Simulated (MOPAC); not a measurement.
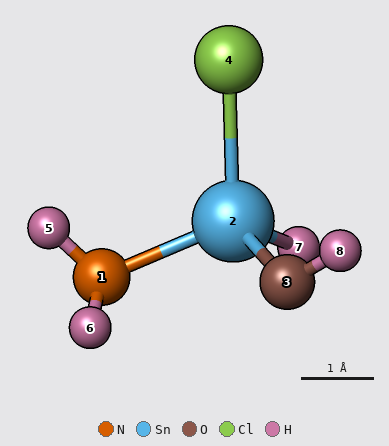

*The structure (ball-and-stick view, seen at a tilt; atoms are numbered from 1 in the order of the input). Sticks mark near contacts.*

Bond lengths as drawn: Cl–Sn 2.30 Å, H–N 1.01 Å, H–O 0.96 Å, H–Sn 1.68 Å, N–Sn 2.01 Å and O–Sn 1.96 Å.

# Run report: SnNH4ClO, property calculation

The run: property calculation of SnNH4ClO, SMILES [NH2][SnH]([OH])[Cl]. Method and program: PM3, closed shell, COSMO solvent acetone (MOPAC 23.2.5).

The geometry comes from this level: GFN2-xTB.

### What the program printed
```
MOPAC v23.2.5
PM3 CALCULATION RESULTS

 *  PM3        - The PM3 Hamiltonian to be used
 *  EPS=20.5   - USE COSMO IMPLICIT SOLVATION MODEL
 *  1SCF       - DO 1 SCF AND THEN STOP
 *  THREADS=1  - MULTI-THREADING NOT USED
 *  AUX        - OUTPUT AUXILIARY INFORMATION
 *  DENSITY    - FINAL DENSITY MATRIX TO BE PRINTED
 *  SUPER      - PRINT SUPERDELOCALIZABILITIES
 *  LOCALIZE   - LOCALIZED ORBITALS TO BE PRINTED
PM3 LOCALIZE SUPER DENSITY EPS=20.5 1SCF AUX(PRECISION=9) THREADS=1

   ATOM   CHEMICAL          X               Y               Z
  NUMBER   SYMBOL      (ANGSTROMS)     (ANGSTROMS)     (ANGSTROMS)

     1       N         -0.56790000  *   1.46540000  *   0.42020000  *
     2      Sn          0.10850000  *  -0.42240000  *   0.40620000  *
     3       O          1.29620000  *  -0.51870000  *  -1.14740000  *
     4      Cl         -1.57810000  *  -1.93740000  *   0.02600000  *
     5       H         -1.57010000  *   1.53340000  *   0.28450000  *
     6       H         -0.13340000  *   2.00840000  *  -0.31760000  *
     7       H          0.95540000  *  -0.74100000  *   1.82160000  *
     8       H          1.48940000  *  -1.38770000  *  -1.49350000  *

          CARTESIAN COORDINATES

    NO.       ATOM           X           Y           Z

     1         N         -0.5679      1.4654      0.4202
     2        Sn          0.1085     -0.4224      0.4062
     3         O          1.2962     -0.5187     -1.1474
     4        Cl         -1.5781     -1.9374      0.0260
     5         H         -1.5701      1.5334      0.2845
     6         H         -0.1334      2.0084     -0.3176
     7         H          0.9554     -0.7410      1.8216
     8         H          1.4894     -1.3877     -1.4935

           Empirical Formula: H4 N O Sn Cl  =     8 atoms

      MOLECULAR POINT GROUP   :   C1

      RHF CALCULATION, NO. OF DOUBLY OCCUPIED LEVELS = 13

 -------------------------------------------------------------------------------
 PM3 LOCALIZE SUPER DENSITY EPS=20.5 1SCF AUX(PRECISION=9) THREADS=1

     1SCF WAS SPECIFIED, SO BFGS WAS NOT USED
     SCF FIELD WAS ACHIEVED

                              PM3 CALCULATION

          FINAL HEAT OF FORMATION =        -70.62177 KCAL/MOL =    -295.48148 KJ/MOL
          VAN DER WAALS AREA      =        125.05 SQUARE ANGSTROMS

          DIELECTRIC ENERGY       =         -0.48769 EV
          COSMO AREA              =        125.05 SQUARE ANGSTROMS
          COSMO VOLUME            =        115.70 CUBIC ANGSTROMS

          IONIZATION POTENTIAL    =         10.411534 EV
          HOMO LUMO ENERGIES (EV) =        -10.412 -1.560
          NO. OF FILLED LEVELS    =         13
          MOLECULAR WEIGHT        =        188.1807         POINT GROUP:  C1

          MOLECULAR DIMENSIONS (Angstroms)

            Atom       Atom       Distance
            H     8    H     5     4.58853
           Cl     4    H     6     3.97126
            H     7    H     5     2.67513

          SCF CALCULATIONS        =          2

          WALL-CLOCK TIME         =      0.008 SECONDS
          COMPUTATION TIME        =      0.005 SECONDS

   ATOM   CHEMICAL          X               Y               Z
  NUMBER   SYMBOL      (ANGSTROMS)     (ANGSTROMS)     (ANGSTROMS)

     1       N         -0.56790000  *   1.46540000  *   0.42020000  *
     2      Sn          0.10850000  *  -0.42240000  *   0.40620000  *
     3       O          1.29620000  *  -0.51870000  *  -1.14740000  *
     4      Cl         -1.57810000  *  -1.93740000  *   0.02600000  *
     5       H         -1.57010000  *   1.53340000  *   0.28450000  *
     6       H         -0.13340000  *   2.00840000  *  -0.31760000  *
     7       H          0.95540000  *  -0.74100000  *   1.82160000  *
     8       H          1.48940000  *  -1.38770000  *  -1.49350000  *

                             CARTESIAN COORDINATES

   1    N       -0.567900000     1.465400000     0.420200000
   2   Sn        0.108500000    -0.422400000     0.406200000
   3    O        1.296200000    -0.518700000    -1.147400000
   4   Cl       -1.578100000    -1.937400000     0.026000000
   5    H       -1.570100000     1.533400000     0.284500000
   6    H       -0.133400000     2.008400000    -0.317600000
   7    H        0.955400000    -0.741000000     1.821600000
   8    H        1.489400000    -1.387700000    -1.493500000

           Empirical Formula: H4 N O Sn Cl  =     8 atoms

      MOLECULAR POINT GROUP   :   C1

                  EIGENVALUES
 -56.08518 -35.88034 -28.30438 -17.41638 -16.12321 -15.53064 -13.90657 -13.59739
 -12.53998 -12.04667 -11.77108 -11.44830 -10.41153  -1.55955   0.21622   0.52421
   1.03891   3.71897   4.67134   5.04364

           SUPERDELOCALIZABILITIES

 Mulliken electronegativity:        5.985540
 Parr & Pople absolute hardness:    4.425994
 Schuurmann MO shift alpha:        -5.985540

 Ehomo:                           -10.411534
 Elumo:                            -1.559545

  a   n        Dn(r)        De(r)   q(r) - Z(r)

  N   1    -0.327737    -0.716156    -5.339741
 Sn   2    -0.885560    -0.295680    -2.648224
  O   3    -0.165049    -0.722479    -6.671268
 Cl   4    -0.087339    -0.960635    -7.558853

 Total:    -1.465685    -2.694950

  a   n        piS(r)

  N   1    -0.202259
 Sn   2    -0.216764
  O   3    -0.118658
 Cl   4    -0.067226

 Total:    -0.604907

  a   n       homo-1         homo         lumo       lumo+1

  N   1     5.494025    81.212025    14.645412    12.707916
 Sn   2     4.449064     5.636776    51.255379    70.936725
  O   3    14.264518     4.152531     6.699836     2.730582
 Cl   4    54.399232     7.339118    13.224437     5.983191

              NET ATOMIC CHARGES AND DIPOLE CONTRIBUTIONS

  ATOM NO.   TYPE          CHARGE      No. of ELECS.   s-Pop       p-Pop
    1          N          -0.339730        5.3397     1.51730     3.82243
    2         Sn           1.351728        2.6483     1.06086     1.58741
    3          O          -0.671281        6.6713     1.78876     4.88252
    4         Cl          -0.558842        7.5588     1.97264     5.58620
    5          H           0.089340        0.9107     0.91066
    6          H           0.089074        0.9109     0.91093
    7          H          -0.211418        1.2114     1.21142
    8          H           0.251128        0.7489     0.74887
 DIPOLE           X         Y         Z       TOTAL
 POINT-CHG.     1.783     2.335     1.916     3.508
 HYBRID        -0.229    -0.735    -1.456     1.647
 SUM            1.555     1.600     0.460     2.278

                     DENSITY MATRIX IS

               S  N  1   PX  N  1   PY  N  1   PZ  N  1    S Sn  2   PX Sn  2
 ------------------------------------------------------------------------------
  S  N    1   1.517302
 PX  N    1   0.138941   1.115595
 PY  N    1   0.028422   0.036224   1.188449
 PZ  N    1   0.355004   0.122887   0.186471   1.518384
  S Sn    2   0.147014   0.110600  -0.525125  -0.143148   1.060858
 PX Sn    2  -0.116281   0.069380   0.318493   0.078854  -0.003726   0.478188
 PY Sn    2   0.382992   0.212669  -0.507164  -0.039441   0.056871  -0.099264
 PZ Sn    2   0.041959   0.011778   0.060612   0.215448   0.066633   0.091387
  S  O    3  -0.003500  -0.022614   0.031798   0.054273   0.103099   0.230770
 PX  O    3   0.015357   0.012091  -0.129936  -0.098189  -0.293123  -0.035039
 PY  O    3  -0.041871  -0.012735   0.007276  -0.012797  -0.059437  -0.008350
 PZ  O    3   0.012608  -0.025439   0.062950   0.054442   0.318666   0.396740
  S Cl    4   0.011764   0.021321   0.014225   0.017550   0.050736  -0.146365
 PX Cl    4   0.040426   0.023090   0.067942   0.055855   0.269134  -0.244284
 PY Cl    4  -0.041690   0.013745   0.158107   0.073619   0.239797  -0.379393
 PZ Cl    4  -0.001280   0.006285   0.015480  -0.009228   0.048507  -0.122822
  S  H    5   0.444428  -0.868341   0.061469  -0.138887  -0.027122  -0.071707
  S  H    6   0.440324   0.359295   0.461801  -0.660112  -0.031176   0.078614
  S  H    7  -0.065144  -0.045839   0.128530  -0.011942   0.565962   0.345231
  S  H    8   0.036912   0.024791  -0.063148  -0.029475  -0.001149  -0.030321

              PY Sn  2   PZ Sn  2    S  O  3   PX  O  3   PY  O  3   PZ  O  3
 ------------------------------------------------------------------------------
 PY Sn    2   0.522596
 PZ Sn    2  -0.039262   0.586630
  S  O    3   0.015449  -0.279021   1.788763
 PX  O    3   0.100946   0.394372   0.054198   1.783523
 PY  O    3   0.197488   0.047196   0.264312   0.068710   1.434007
 PZ  O    3  -0.081865  -0.295850  -0.046029   0.219112  -0.159962   1.664988
  S Cl    4  -0.131975  -0.030822   0.009398   0.027416   0.022732   0.009273
 PX Cl    4  -0.390734  -0.100282  -0.011086   0.119995   0.075102  -0.060544
 PY Cl    4  -0.170200  -0.061505   0.018542   0.090345   0.034929  -0.000509
 PZ Cl    4  -0.086399   0.152805   0.045498  -0.021181  -0.000357   0.034348
  S  H    5  -0.062454   0.000675   0.020340  -0.013718   0.006675   0.032581
  S  H    6   0.004091  -0.062694  -0.014453   0.000143   0.016803  -0.025284
  S  H    7  -0.185230   0.630228   0.001996   0.006440   0.067984  -0.159284
  S  H    8  -0.076760   0.020195   0.391443   0.163274  -0.807576  -0.298594

               S Cl  4   PX Cl  4   PY Cl  4   PZ Cl  4    S  H  5    S  H  6
 ------------------------------------------------------------------------------
  S Cl    4   1.972638
 PX Cl    4  -0.069346   1.790245
 PY Cl    4  -0.061799  -0.165900   1.828713
 PZ Cl    4  -0.017025  -0.042791  -0.043013   1.967247
  S  H    5  -0.006221  -0.028340  -0.003498  -0.008684   0.910660
  S  H    6   0.009151   0.022280   0.041998   0.019128   0.008549   0.910926
  S  H    7   0.004167  -0.106939  -0.043986  -0.085043   0.068760   0.071135
  S  H    8  -0.002850  -0.006885  -0.008275  -0.021731  -0.014197   0.002607

               S  H  7    S  H  8
 ------------------------------
  S  H    7   1.211418
  S  H    8   0.029200   0.748872

          ATOMIC ORBITAL ELECTRON POPULATIONS

     Atom    s        px        py        pz
    1  N   1.51730   1.11559   1.18845   1.51838
    2 Sn   1.06086   0.47819   0.52260   0.58663
    3  O   1.78876   1.78352   1.43401   1.66499
    4 Cl   1.97264   1.79024   1.82871   1.96725
    5  H   0.91066
    6  H   0.91093
    7  H   1.21142
    8  H   0.74887

          NUMBER OF ITERATIONS =  13
          LOCALIZATION VALUE =   9.662387121

 NUMBER OF CENTERS  LMO ENERGY     COMPOSITION OF ORBITALS
                                   (AS PERCENT OF THE LMO)

  1    1.0030        -51.53642   CL 4 99.85
  2    1.0289        -24.92254   O  3 98.58   SN 2  1.19
  3    1.9188        -22.09967   O  3 61.78   H  8 37.33
  4    2.0246        -19.32500   N  1 53.61   H  6 45.44
  5    2.0196        -19.28132   N  1 53.72   H  5 45.44
  6    1.6154        -19.10698   O  3 74.79   SN 2 24.42
  7    1.4835        -17.72289   CL 4 79.81   SN 2 19.25
  8    1.9261        -16.09122   N  1 60.77   SN 2 38.72
  9    1.9501        -14.31214   H  7 59.08   SN 2 40.46
 10    1.0547        -14.15646   N  1 97.35   SN 2  2.32
 11    1.0467        -12.70028   O  3 97.72   SN 2  1.84
 12    1.0272        -11.91402   CL 4 98.66   SN 2  1.12
 13    1.0194        -11.89272   CL 4 99.04

                     LOCALIZED ORBITALS

    ROOT NO.    1           2           3           4           5           6

           -51.53642   -24.92254   -22.09967   -19.32500   -19.28132   -19.10698

  S  N   1   0.00498    -0.00789    -0.01937     0.33275     0.33183    -0.01645
 PX  N   1   0.00596    -0.00565    -0.00768     0.27176    -0.64367    -0.01086
 PY  N   1  -0.01188    -0.00448     0.02786     0.32606     0.03007     0.05199
 PZ  N   1  -0.00274     0.00403     0.00886    -0.49517    -0.10889     0.02645

  S Sn   2  -0.02451    -0.04318     0.02879    -0.03207    -0.02927     0.29299
 PX Sn   2  -0.01439     0.05280     0.02387     0.05754    -0.06962     0.21594
 PY Sn   2  -0.01145     0.08018     0.07654     0.01804    -0.03937    -0.08584
 PZ Sn   2  -0.00347    -0.02927    -0.00951    -0.06019    -0.00742    -0.32299

  S  O   3   0.00228     0.81031    -0.31614    -0.00930     0.00650     0.36981
 PX  O   3  -0.00415     0.21466    -0.12665     0.00591    -0.00385    -0.49132
 PY  O   3   0.00088     0.49230     0.66670     0.00260    -0.00142    -0.15027
 PZ  O   3   0.00686    -0.20181     0.23951    -0.00825     0.01047     0.58923

  S Cl   4   0.96650     0.00809     0.00353     0.00352    -0.00403    -0.00467
 PX Cl   4  -0.18711     0.02325     0.00841     0.00920    -0.00764    -0.02773
 PY Cl   4  -0.16548     0.01889     0.00450     0.00918    -0.00837    -0.01604
 PZ Cl   4  -0.04441     0.00793     0.00165     0.00505    -0.00236     0.00518

  S  H   5   0.00072     0.00416     0.00641     0.00277     0.67413     0.01189

  S  H   6  -0.00153     0.00280     0.00545     0.67408     0.00278    -0.00426

  S  H   7   0.01650     0.03289    -0.00387     0.02812     0.02672    -0.05352

  S  H   8   0.00098     0.00540    -0.61101     0.00694    -0.00483    -0.00266

    ROOT NO.    7           8           9          10          11          12

           -17.72289   -16.09122   -14.31214   -14.15646   -12.70028   -11.91402

  S  N   1  -0.01632    -0.34411    -0.03022     0.64549     0.01405     0.01906
 PX  N   1  -0.00087    -0.14215    -0.00382     0.22173     0.00078     0.00104
 PY  N   1   0.05938     0.66134     0.03485     0.19829    -0.02782    -0.02296
 PZ  N   1   0.02502     0.17798     0.01762     0.68434    -0.01550    -0.00336

  S Sn   2   0.23797    -0.43457     0.43698    -0.05139    -0.01523     0.00616
 PX Sn   2  -0.26731     0.20875     0.21395     0.03252     0.11895     0.06557
 PY Sn   2  -0.24644    -0.38919    -0.11835     0.09211     0.00775    -0.05096
 PZ Sn   2  -0.06059     0.05755     0.39230     0.10489     0.06295    -0.06528

  S  O   3  -0.00591     0.01393    -0.01007     0.01578    -0.00492    -0.01682
 PX  O   3   0.03509    -0.01845     0.00900    -0.02822     0.76510     0.01561
 PY  O   3   0.01907    -0.00998     0.01271    -0.01364    -0.08137     0.01105
 PZ  O   3  -0.01726     0.01492    -0.01685     0.02204     0.62066    -0.02123

  S Cl   4   0.22776     0.00403    -0.00267     0.00957     0.00845     0.00050
 PX Cl   4   0.63628     0.01394    -0.01359     0.02869     0.01836     0.60086
 PY Cl   4   0.56426     0.01916    -0.01022     0.02147     0.02212    -0.51594
 PZ Cl   4   0.15165     0.00331    -0.00593     0.00113     0.00271    -0.59949

  S  H   5  -0.00505     0.01113     0.02068     0.00389     0.00237    -0.00571

  S  H   6   0.01624     0.01316     0.02086     0.00114    -0.00821    -0.00854

  S  H   7  -0.05258     0.05266     0.76864    -0.01536    -0.04648     0.00389

  S  H   8  -0.00066    -0.02470     0.01671    -0.00333     0.00114     0.00767

    ROOT NO.   13

           -11.89272

  S  N   1   0.01674
 PX  N   1   0.00205
 PY  N   1  -0.02525
 PZ  N   1  -0.01253

  S Sn   2  -0.00805
 PX Sn   2   0.02065
 PY Sn   2  -0.04771
 PZ Sn   2   0.06507

  S  O   3   0.00749
 PX  O   3  -0.00988
 PY  O   3  -0.00039
 PZ  O   3   0.00482

  S Cl   4   0.00004
 PX Cl   4   0.30193
 PY Cl   4  -0.54789
 PZ Cl   4   0.77400

  S  H   5  -0.00700

  S  H   6  -0.00180

  S  H   7  -0.03490

  S  H   8  -0.00648

          BONDING CONTRIBUTION OF EACH M.O.

  0.0089  0.0933  1.9004  2.0071  2.0050  1.4207  1.1922  1.7931  1.8327  0.1720
  0.1463  0.0886  0.0602 -2.2783 -1.4256 -1.4881 -1.7612 -1.9341 -1.9628 -1.8705

 *                    *
 * JOB ENDED NORMALLY *
 *                    *

 TOTAL JOB TIME:             0.01 SECONDS

 == MOPAC DONE ==
```

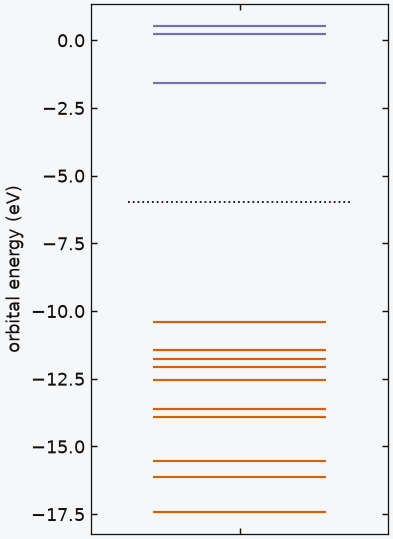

*Orbital energies near the frontier; the dotted line parts filled from empty levels, and levels within 0.02 eV of each other stand side by side.*

Highest filled −10.41 eV, lowest empty −1.56 eV, 8.85 eV apart.

The run was set up as follows.

### The input (run.mop)
```
PM3 LOCALIZE SUPER DENSITY EPS=20.5 1SCF AUX(PRECISION=9) THREADS=1


N  -0.56790 1  1.46540 1  0.42020 1
Sn  0.10850 1 -0.42240 1  0.40620 1
O   1.29620 1 -0.51870 1 -1.14740 1
Cl -1.57810 1 -1.93740 1  0.02600 1
H  -1.57010 1  1.53340 1  0.28450 1
H  -0.13340 1  2.00840 1 -0.31760 1
H   0.95540 1 -0.74100 1  1.82160 1
H   1.48940 1 -1.38770 1 -1.49350 1
```

### File mol.sdf
```

     RDKit          3D

  8  7  0  0  0  0  0  0  0  0999 V2000
   -0.5679    1.4654    0.4202 N   0  0  0  0  0  0  0  0  0  0  0  0
    0.1085   -0.4224    0.4062 Sn  0  0  2  0  0  4  0  0  0  0  0  0
    1.2962   -0.5187   -1.1474 O   0  0  0  0  0  0  0  0  0  0  0  0
   -1.5781   -1.9374    0.0260 Cl  0  0  0  0  0  0  0  0  0  0  0  0
   -1.5701    1.5334    0.2845 H   0  0  0  0  0  0  0  0  0  0  0  0
   -0.1334    2.0084   -0.3176 H   0  0  0  0  0  0  0  0  0  0  0  0
    0.9554   -0.7410    1.8216 H   0  0  0  0  0  0  0  0  0  0  0  0
    1.4894   -1.3877   -1.4935 H   0  0  0  0  0  0  0  0  0  0  0  0
  2  1  1  0
  3  2  1  0
  4  2  1  0
  5  1  1  0
  6  1  1  0
  2  7  1  1
  8  3  1  0
M  END
$$$$
```

Run as:
```bash
obabel mol.sdf -omop -xk "PM3 LOCALIZE SUPER DENSITY EPS=20.5 1SCF AUX(PRECISION=9) THREADS=1" -O run.mop
mopac run.mop
```

### Key numbers

| quantity | value |
| --- | --- |
| outcome | converged |
| heat of formation | −70.62 kcal/mol |
| basis functions | 20 |
| HOMO | −10.41 eV |
| LUMO | −1.56 eV |
| dipole moment | 2.28 D |
| hardware | 1 thread of Intel Xeon (Granite Rapids), 96 GiB of memory available, shared host |
| peak memory | 0.068 GiB |

### Remarks

MOPAC's energies along a path are heats of formation.
